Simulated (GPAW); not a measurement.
# BaIrO₃: crystal density minus free atoms

BaIrO₃ (space group Pm3̄m, No. 221), with a = 4.069 Å. The map shows the electron density less that of free, spherical, neutral atoms set at the same places, in a plane through an Ir atom and its nearest O neighbour. It comes from a density by PBE in GPAW (a 550 eV cutoff and 5 × 5 × 5 k-points). The geometry is the one relaxed with PBE. Red marks more electrons than in the free atoms, blue fewer; grey discs hide the 0.65 Å about each nucleus in or near the plane. Values under −0.55 e/Å³, found near nuclei, share the last colour.

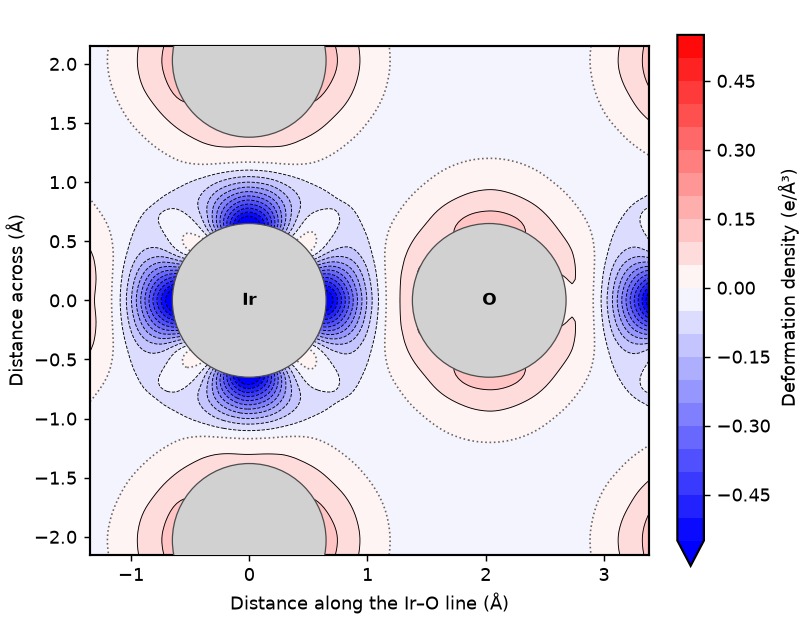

Ir and O are 2.03 Å apart. Halfway between them the deformation density is −0.117 e/Å³. In this plane O sits in a shell of extra electrons and Ir in one of missing electrons. Counted over the region closer to an atom than to any other, the charges are O −0.18 e, Ba +0.14 e and Ir +0.41 e (positive where electrons were lost). The run says nothing on whether this crystal structure is the stable one.

Values given without a source come from calculations.

Measured cost: 7.8 s on 4 MPI ranks of AMD EPYC 9B14 (Zen 4), shared host (GPAW, SCF and density, PBE, BaIrO3, 5 atoms, k-mesh 5×5×5, cutoff 550 eV).
